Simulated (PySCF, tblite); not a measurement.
# GaH₇O₆SSi₃, a small molecule taken as a stand-in for a surface group (silica 3-ring, OH): infrared bands, NMR shifts, core binding energies and electronic excitations, part 2 of 2

tblite 0.8.0 and PySCF 2.14.0. Atoms count from 0, parts from 1. The steps go on from the part before.

### Step 5. Core holes by ΔSCF: SCAN, X2C

Job settings and geometry (Å):

```
{"job": {"kind": "xps", "holes": 3}, "charge": 0, "multiplicity": 1}
O      0.328265    -0.339820     0.421719
Si    -0.942923    -0.882772     1.321321
O     -2.293160    -0.699553     0.447147
Si    -2.578805    -0.203951    -1.078707
O     -1.128556    -0.077901    -1.818455
Si     0.350885    -0.316207    -1.221335
O      0.892606    -1.792814    -1.603131
S      1.661633     1.257890    -1.728465
Ga     1.838322     1.390070     0.509518
O      3.173256     0.703425     1.415362
O      0.889053     2.582558     1.368618
H     -0.707820    -2.308620     1.491363
H     -1.002088     0.025026     2.450157
H     -3.146727     1.129709    -1.028671
H     -3.260080    -1.301670    -1.741706
H      0.978623    -2.064215    -2.514225
H      3.785928     0.063479     1.059743
H      1.161590     2.835366     2.249748
```

Method: delta-SCF UKS SCAN, pcX-2 on the ionised atom, pcseg-1 elsewhere, spin-free X2C.

Standard output:

```text
ground state, core basis on atom 4 (O), 249 functions
  cycle   1  E = -3664.52754464  |g| = 1.70e+00
  cycle   2  E = -3663.12228391  |g| = 3.14e+00
  cycle   3  E = -3665.01941785  |g| = 3.79e-01
  cycle   4  E = -3665.05149179  |g| = 1.55e-01
  cycle   5  E = -3665.05629025  |g| = 3.95e-02
  cycle   6  E = -3665.05658941  |g| = 1.95e-02
  cycle   7  E = -3665.05665613  |g| = 7.76e-03
  cycle   8  E = -3665.05667137  |g| = 2.03e-03
  cycle   9  E = -3665.05667258  |g| = 8.53e-04
  cycle  10  E = -3665.05667163  |g| = 1.07e-04
  E(ground) = -3665.44502758 Eh
hole in O 1s of atom 4
  cycle   1  E = -3644.43530677  |g| = 2.23e+00
  cycle   2  E = -3643.78797297  |g| = 2.28e+00
  cycle   3  E = -3645.14820848  |g| = 5.36e-01
  cycle   4  E = -3645.19441397  |g| = 3.98e-01
  cycle   5  E = -3645.26575114  |g| = 9.44e-02
  cycle   6  E = -3645.26795959  |g| = 5.54e-02
  cycle   7  E = -3645.26923020  |g| = 8.76e-03
  cycle   8  E = -3645.26925201  |g| = 5.95e-03
  cycle   9  E = -3645.26926427  |g| = 1.89e-03
  cycle  10  E = -3645.26926673  |g| = 5.77e-04
  cycle  11  E = -3645.26926864  |g| = 3.32e-04
  E(ion) = -3645.65869021 Eh   <S^2> = 0.7614   hole on atom = 1.000   binding energy = 538.414 eV
ground state, core basis on atom 5 (Si), 260 functions
  cycle   1  E = -3665.13811886  |g| = 3.15e-01
  cycle   2  E = -3665.13224917  |g| = 2.23e-01
  cycle   3  E = -3665.13580214  |g| = 1.70e-01
  cycle   4  E = -3665.14107646  |g| = 3.01e-02
  cycle   5  E = -3665.14124066  |g| = 5.86e-03
  cycle   6  E = -3665.14124753  |g| = 1.16e-03
  cycle   7  E = -3665.14125005  |g| = 4.91e-04
  E(ground) = -3665.49143021 Eh
hole in Si 2p of atom 5
  cycle   1  E = -3660.80043993  |g| = 1.26e+00
  cycle   2  E = -3660.15754558  |g| = 1.55e+00
  cycle   3  E = -3660.97349109  |g| = 5.17e-01
  cycle   4  E = -3661.11531539  |g| = 1.61e-01
  cycle   5  E = -3661.12348867  |g| = 1.06e-01
  cycle   6  E = -3661.12788711  |g| = 2.52e-02
  cycle   7  E = -3661.12813347  |g| = 1.03e-02
  cycle   8  E = -3661.12817661  |g| = 5.40e-03
  cycle   9  E = -3661.12818647  |g| = 1.39e-03
  cycle  10  E = -3661.12818974  |g| = 6.00e-04
  cycle  11  E = -3661.12818794  |g| = 2.30e-04
  E(ion) = -3661.48962544 Eh   <S^2> = 0.7512   hole on atom = 1.003   binding energy = 108.895 eV
  2p3/2 = 108.653 eV   2p1/2 = 109.279 eV
ground state, core basis on atom 6 (O), 249 functions
  cycle   1  E = -3665.05219514  |g| = 1.03e-01
  cycle   2  E = -3665.05139078  |g| = 8.19e-02
  cycle   3  E = -3665.05204631  |g| = 5.71e-02
  cycle   4  E = -3665.05262389  |g| = 7.29e-03
  cycle   5  E = -3665.05263889  |g| = 1.74e-03
  cycle   6  E = -3665.05263998  |g| = 5.77e-04
  cycle   7  E = -3665.05263856  |g| = 1.09e-04
  E(ground) = -3665.44083122 Eh
hole in O 1s of atom 6
  cycle   1  E = -3644.42810126  |g| = 2.22e+00
  cycle   2  E = -3641.66935081  |g| = 2.71e+00
  cycle   3  E = -3644.60059291  |g| = 1.16e+00
  cycle   4  E = -3645.16955028  |g| = 4.40e-01
  cycle   5  E = -3645.22586899  |g| = 1.90e-01
  cycle   6  E = -3645.23911423  |g| = 8.55e-02
  cycle   7  E = -3645.24332494  |g| = 2.20e-02
  cycle   8  E = -3645.24348588  |g| = 1.19e-02
  cycle   9  E = -3645.24354112  |g| = 3.44e-03
  cycle  10  E = -3645.24354781  |g| = 1.25e-03
  cycle  11  E = -3645.24354791  |g| = 6.63e-04
  cycle  12  E = -3645.24354605  |g| = 1.99e-04
  E(ion) = -3645.63331481 Eh   <S^2> = 0.7613   hole on atom = 1.000   binding energy = 538.990 eV
```

Wall time 67 s (1 thread of Arm Neoverse V2, shared host); peak memory 0.98 GiB.

The holes in one table. −ε is the ground-state orbital energy:

```
       hole  stands for               environment  ΔSCF (eV; 2p as the shell's mean)  −ε (eV)   ⟨S²⟩
  O1s on O4          O4     oxygen bonded to 2 Si                             538.41    517.1  0.761
Si2p on Si5         Si5  silicon bonded to 3 O, S                             108.86     98.2  0.751
  O1s on O6          O6    oxygen bonded to Si, H                             538.99    517.2  0.761
```

With the spin-orbit splitting: Si5 2p3/2 108.65, 2p1/2 109.28 eV. The table gives each 2p level as the mean over the whole 2p shell (two parts 2p3/2, one part 2p1/2), which differs a little from the single hole in the log.

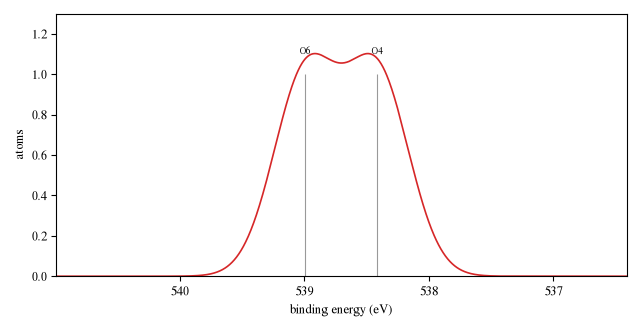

The O1s photoelectron lines, weighted by the number of atoms. Only 2 of the 6 O atoms are covered by sound results. Lines are broadened to a width of 0.60 eV (Gaussian).

### Step 6. Ultraviolet spectrum: wB97X-D/def2-SVP

Same as in step 5 but for these lines:

```diff
@@ -1,2 +1,2 @@
-{"job": {"kind": "xps", "holes": 3}, "charge": 0, "multiplicity": 1}
+{"job": {"kind": "uv", "xc": "wB97X-D", "basis": "def2-SVP", "nstates": 6, "ntriplets": 2, "ip": false}, "charge": 0, "multiplicity": 1}
 O      0.328265    -0.339820     0.421719
```

Level: TDDFT wB97X-D/def2-SVP, vertical, gas phase, core orbitals frozen in the response.

Standard output:

```text
coarse grid: 81352 points
cycle   1  E = -3645.9128552240  dE =  1.604e+00  |g| = 1.647e+00  |ddm| = 4.675e+00
cycle   2  E = -3645.7796924099  dE =  1.332e-01  |g| = 1.910e+00  |ddm| = 2.527e+00
cycle   3  E = -3646.4169566694  dE = -6.373e-01  |g| = 1.172e-01  |ddm| = 1.385e+00
cycle   4  E = -3646.4194569511  dE = -2.500e-03  |g| = 5.984e-02  |ddm| = 1.565e-01
cycle   5  E = -3646.4201185305  dE = -6.616e-04  |g| = 1.383e-02  |ddm| = 5.428e-02
cycle   6  E = -3646.4201608844  dE = -4.235e-05  |g| = 4.132e-03  |ddm| = 1.835e-02
cycle   7  E = -3646.4201654883  dE = -4.604e-06  |g| = 1.121e-03  |ddm| = 6.319e-03
final grid: 165672 points
cycle   8  E = -3646.4201017273  dE = -1.592e-06  |g| = 1.448e-03  |ddm| = 4.789e-03
cycle   9  E = -3646.4201016681  dE =  5.925e-08  |g| = 1.656e-03  |ddm| = 2.715e-03
cycle  10  E = -3646.4201021885  dE = -5.204e-07  |g| = 1.491e-04  |ddm| = 1.274e-03
cycle  11  E = -3646.4201021934  dE = -4.893e-09  |g| = 5.125e-05  |ddm| = 1.957e-04
cycle  12  E = -3646.4201021942  dE = -8.549e-10  |g| = 1.850e-05  |ddm| = 9.364e-05
converged SCF energy = -3646.4201021942

Static polarisability (au): isotropic 102.219, principal 94.210 99.200 113.247

Singlet excitations
state   eV       nm        f      main configurations
  1   6.3080    196.6   0.02523   H->L 0.88
  2   7.0369    176.2   0.00234   H-1->L 0.72, H-2->L 0.13
  3   7.0567    175.7   0.00101   H->L+1 0.63, H->L+4 0.17, H->L+6 0.08
  4   7.5094    165.1   0.08702   H-2->L 0.51, H-3->L 0.16, H-1->L 0.09
  5   7.6826    161.4   0.00986   H->L+2 0.28, H->L+3 0.24, H->L+5 0.17
  6   7.7842    159.3   0.14833   H-3->L 0.36, H-4->L 0.21, H-2->L 0.18

Triplet excitations (Tamm-Dancoff, eV): 5.9423 6.6536
```

It took 91 s on 1 thread of Arm Neoverse V2, shared host; peak memory 1.3 GiB.

The orbitals next to the gap, with their largest atomic shares:

```
orbital      eV                         atoms
 HOMO−3  -10.73    O9 24 %, S7 17 %, O10 17 %
 HOMO−2  -10.27    O9 50 %, S7 29 %, Ga8 11 %
 HOMO−1  -10.17     O10 52 %, O9 27 %, S7 9 %
   HOMO   -9.13              S7 79 %, Ga8 5 %
   LUMO    1.74    Ga8 39 %, S7 11 %, Si1 8 %
 LUMO+1    2.43  Ga8 28 %, Si1 26 %, Si3 13 %
 LUMO+2    2.53    Si1 44 %, Si3 28 %, O2 6 %
```

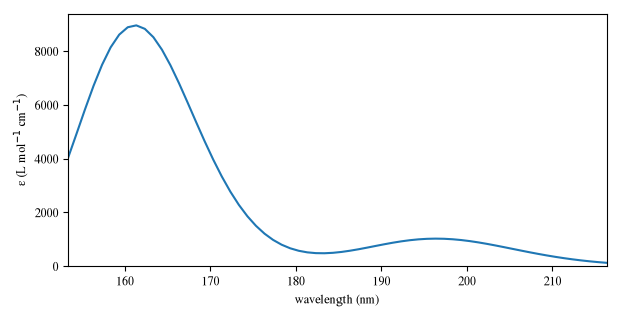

Absorption spectrum: each of the 6 states is a Gaussian band of 0.4 eV half-width at 1/e. Beyond the last state computed it falls off for lack of states.

Further results of this job:

```csv
property,computed
dipole moment (D),3.07
polarisability (Å³),15.15
HOMO–LUMO gap (eV),10.87
−ε(HOMO) (eV),9.13
```

### Step 7. Excited states and response: OPBE/def2-SVP

Same as in step 6 but for these lines:

```diff
@@ -1,2 +1,2 @@
-{"job": {"kind": "uv", "xc": "wB97X-D", "basis": "def2-SVP", "nstates": 6, "ntriplets": 2, "ip": false}, "charge": 0, "multiplicity": 1}
+{"job": {"kind": "uv", "xc": "OPBE", "basis": "def2-SVP", "nstates": 1, "ntriplets": 4, "tda": true}, "charge": 0, "multiplicity": 1}
 O      0.328265    -0.339820     0.421719
```

Level: TDA OPBE/def2-SVP, vertical, gas phase, core orbitals frozen in the response.

Standard output:

```text
coarse grid: 81352 points
cycle   1  E = -3645.9989616578  dE =  1.580e+00  |g| = 1.833e+00  |ddm| = 4.917e+00
cycle   2  E = -3643.8090669524  dE =  2.190e+00  |g| = 3.683e+00  |ddm| = 5.078e+00
cycle   3  E = -3646.5726788655  dE = -2.764e+00  |g| = 4.563e-01  |ddm| = 4.092e+00
cycle   4  E = -3646.6188405812  dE = -4.616e-02  |g| = 2.170e-01  |ddm| = 7.258e-01
cycle   5  E = -3646.6279079360  dE = -9.067e-03  |g| = 6.207e-02  |ddm| = 2.112e-01
cycle   6  E = -3646.6287638572  dE = -8.559e-04  |g| = 2.109e-02  |ddm| = 8.446e-02
cycle   7  E = -3646.6288523336  dE = -8.848e-05  |g| = 8.124e-03  |ddm| = 2.664e-02
cycle   8  E = -3646.6288666377  dE = -1.430e-05  |g| = 1.915e-03  |ddm| = 8.461e-03
cycle   9  E = -3646.6288672584  dE = -6.207e-07  |g| = 9.029e-04  |ddm| = 2.938e-03
final grid: 165672 points
cycle  10  E = -3646.6288396301  dE =  3.499e-07  |g| = 1.855e-03  |ddm| = 4.562e-03
cycle  11  E = -3646.6288370665  dE =  2.564e-06  |g| = 3.835e-03  |ddm| = 5.947e-03
cycle  12  E = -3646.6288404345  dE = -3.368e-06  |g| = 2.826e-04  |ddm| = 3.919e-03
cycle  13  E = -3646.6288404521  dE = -1.756e-08  |g| = 4.025e-05  |ddm| = 2.786e-04
cycle  14  E = -3646.6288404524  dE = -3.165e-10  |g| = 1.080e-05  |ddm| = 4.428e-05
converged SCF energy = -3646.6288404524

Static polarisability (au): isotropic 108.392, principal 98.901 105.494 120.783

Singlet excitations
state   eV       nm        f      main configurations
  1   5.4999    225.4   0.01534   H->L 0.98

Triplet excitations (Tamm-Dancoff, eV): 5.2251 5.5956 5.8912 5.9423
```

Wall time 60 s (1 thread of Arm Neoverse V2, shared host); peak memory 0.91 GiB.

In short: HOMO -6.09 eV, LUMO -0.71 eV; lowest singlet 5.50 eV.

### Step 8. Shielding tensors: B3LYP/STO-3G

Same as in step 7 but for these lines:

```diff
@@ -1,2 +1,2 @@
-{"job": {"kind": "uv", "xc": "OPBE", "basis": "def2-SVP", "nstates": 1, "ntriplets": 4, "tda": true}, "charge": 0, "multiplicity": 1}
+{"job": {"kind": "nmr", "xc": "B3LYP", "basis": "STO-3G", "pop": false, "scf": {"aux": "sto-3g", "max_cycle": 86}}, "charge": 0, "multiplicity": 1}
 O      0.328265    -0.339820     0.421719
```

With the program's defaults for keys left out, this is: GIAO B3LYP/STO-3G NMR shielding, non-relativistic, gas phase.

Standard output:

```text
final grid: 165672 points
cycle   1  E = -3612.4247324162  dE = -1.754e-01  |g| = 1.165e+00  |ddm| = 5.688e+00
cycle   2  E = -3565.5545740444  dE =  4.687e+01  |g| = 1.010e+01  |ddm| = 1.227e+01
cycle   3  E = -3612.6360558170  dE = -4.708e+01  |g| = 1.024e+00  |ddm| = 1.174e+01
cycle   4  E = -3612.9617711630  dE = -3.257e-01  |g| = 2.831e-01  |ddm| = 1.983e+00
cycle   5  E = -3612.9907478564  dE = -2.898e-02  |g| = 5.919e-02  |ddm| = 5.019e-01
cycle   6  E = -3612.9920840588  dE = -1.336e-03  |g| = 2.841e-02  |ddm| = 1.642e-01
cycle   7  E = -3612.9923655293  dE = -2.815e-04  |g| = 8.481e-03  |ddm| = 5.419e-02
cycle   8  E = -3612.9923895048  dE = -2.398e-05  |g| = 2.096e-03  |ddm| = 1.589e-02
cycle   9  E = -3612.9923914190  dE = -1.914e-06  |g| = 7.624e-04  |ddm| = 4.810e-03
cycle  10  E = -3612.9923917076  dE = -2.886e-07  |g| = 2.758e-04  |ddm| = 2.170e-03
cycle  11  E = -3612.9923917622  dE = -5.458e-08  |g| = 1.368e-04  |ddm| = 1.159e-03
cycle  12  E = -3612.9923917718  dE = -9.616e-09  |g| = 3.577e-05  |ddm| = 3.758e-04
cycle  13  E = -3612.9923917733  dE = -1.509e-09  |g| = 1.368e-05  |ddm| = 2.136e-04
cycle  14  E = -3612.9923917734  dE = -1.537e-10  |g| = 3.915e-06  |ddm| = 6.383e-05
converged SCF energy = -3612.9923917734

GIAO shielding tensors (ppm)
atom      isotropic    diamagn.    paramagn.     s11        s22        s33       span
  0 O      485.822     378.293     107.529    424.570    498.305    534.591    110.021
  1 Si     582.443     866.700    -284.257    495.532    595.849    655.949    160.417
  2 O      459.314     372.619      86.695    316.770    475.157    586.014    269.244
  3 Si     584.308     866.862    -282.554    498.305    592.178    662.441    164.136
  4 O      450.012     377.188      72.824    317.725    471.246    561.065    243.340
  5 Si     497.013     870.958    -373.945    447.196    498.294    545.549     98.353
  6 O      359.059     377.753     -18.694    263.652    349.986    463.538    199.886
  7 S     1059.633    1046.546      13.087    920.473    982.989   1275.438    354.965
  8 Ga     410.437    2613.952   -2203.516   -399.157    421.100   1209.367   1608.524
  9 O      299.913     368.215     -68.301    160.882    338.562    400.296    239.415
 10 O      345.910     373.985     -28.075    242.000    376.407    419.321    177.321
 11 H       33.017      35.122      -2.105     28.475     29.746     40.829     12.354
 12 H       32.332      34.813      -2.481     26.728     30.653     39.615     12.887
 13 H       32.617      34.666      -2.048     28.541     29.323     39.988     11.447
 14 H       32.815      33.911      -1.096     28.300     29.124     41.022     12.721
 15 H       40.776      36.070       4.706     34.121     37.140     51.066     16.945
 16 H       37.063      33.694       3.369     34.264     36.452     40.472      6.208
 17 H       38.279      35.870       2.409     34.367     36.005     44.465     10.097
```

Wall time 11 s (1 thread of Arm Neoverse V2, shared host); peak memory 0.56 GiB.

It converged, yet the result is unsound: the fitting basis sto-3g is not made for Coulomb and exchange fitting here; the basis STO-3G is minimal.

### Step 9. Run by run: electronic excitations

Excitations and ground-state properties, with basis size and wall time:

```
             run  lowest singlet (eV)  brightest (eV)      f  gap (eV)  α (Å³)  μ (D)  functions  time
wB97X-D/def2-SVP                 6.31            7.78  0.148     10.87   15.15   3.07        223  91 s
   OPBE/def2-SVP                 5.50            5.50  0.015      5.38   16.06   2.98        223  60 s
```

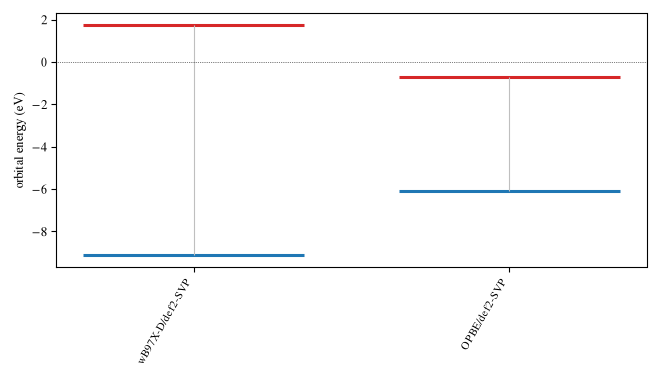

HOMO (blue) and LUMO (red) run by run.

### Step 10. Outcome

This closing draws on all 2 parts.

| quantity | value |
| --- | --- |
| strongest single infrared mode (GFN2-xTB) | 1062 cm⁻¹ |
| 1H shifts against TMS (PBE0/pcSseg-1) | 5.30, 5.24, 5.15, 5.12, 2.72, 2.11, 1.59 ppm |
| 17O shifts against H2O (PBE0/pcSseg-1) | 131.1, 117.2, 86.4, 84.1, 50.9, 24.8 ppm |
| 29Si shifts against TMS (PBE0/pcSseg-1) | -35.0, -35.7, -47.6 ppm |
| 33S shifts against CS2 (PBE0/pcSseg-1) | -250 ppm |
| shieldings of Ga (PBE0/pcSseg-1) | Ga8 1483.5 ppm |
| surface potential, least and greatest | -1.65 V and 2.39 V |
| O1s binding energies, SCAN/pcX-2 (standing for 2 of 6 atoms) | O6 538.99, O4 538.41 eV |
| Si2p binding energies, SCAN/pcX-2 (standing for 1 of 3 atoms) | Si5 108.86 eV |
| lowest singlet (wB97X-D/def2-SVP) | 6.31 eV (197 nm), f = 0.025 |
| brightest single state of those computed | state 6, 7.78 eV, f = 0.148 |
| lowest triplet | 5.94 eV |
| range of the lowest singlet | 5.50 to 6.31 eV |
| runs | 7, of which 0 failed and 1 ended on unsound input |

What this shows: No mode is clearly imaginary at GFN2-xTB; the softest is at -7 cm⁻¹, numerical noise about zero. At PBE0/pcSseg-1: Shielding is most anisotropic at Ga8 (span 482 ppm, paramagnetic term -1160 ppm). At PBE0/pcSseg-1, counted by nearest atom on the grid, the HOMO lies on S7 81 %, the LUMO on Ga8 21 %; S7 13 %. The O1s levels kept as sound span 0.58 eV, from O4 (oxygen bonded to 2 Si) up to O6 (oxygen bonded to Si, H). Only 2 of the 6 O atoms are covered by sound results. The lowest singlet, at 6.31 eV, is HOMO→LUMO 0.88 and is weak; of the 6 states computed, the strongest absorption comes from state 6 at 7.78 eV (the last computed, so partners may be missing). The lowest triplet lies 0.37 eV below the lowest singlet (triplets in Tamm-Dancoff, singlets in full TDDFT). The basis of wB97X-D/def2-SVP has no diffuse functions, so Rydberg states are missing and the high states are unreliable. The lowest singlet runs from 5.50 eV (OPBE/def2-SVP) to 6.31 eV (wB97X-D/def2-SVP), while the orbital gap spans 5.38 to 10.87 eV: the excitation energy moves far less from run to run than the orbital gap does. The lowest state need not be the same one in every run. The runs solved for a few states only, so the brightest column depends on that window. Tight-binding geometries are rough for metal atoms; that holds for every run here that uses one unrelaxed. Spin-orbit coupling is left out, which matters for shieldings and couplings at and beside the heavy atoms. A capped cluster stands for the solid here, so long-range fields and strain are missing, and bands or shifts of the capping hydrogens have no counterpart in it.
